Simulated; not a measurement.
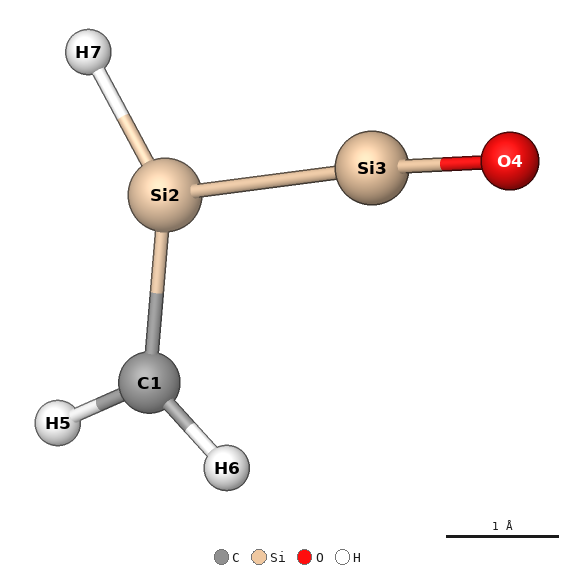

Orthographic view with a scale bar. The species has charge +1 and is a spin singlet. Computed geometry: PBE-D4/def2-SVP optimisation. No frequency run is at hand to confirm it as a minimum.

Reconstruct the coordinates (Å) as seen: x to the right, y up, z towards the viewer, origin at the mean of the atomic positions.

```xyz
7
CH3OSi2
C   -0.67  -1.06  -0.64
Si  -0.53   0.62  -0.29
Si   1.33   0.86   1.08
O    2.57   0.93   1.98
H   -1.50  -1.43  -1.29
H    0.02  -1.83  -0.26
H   -1.22   1.91  -0.58
```

Time and hardware: the run behind this (7 atoms in its input) took 8 s on 2 threads of Arm Neoverse V2. The host was shared, so the time is rough. The program was a development build.
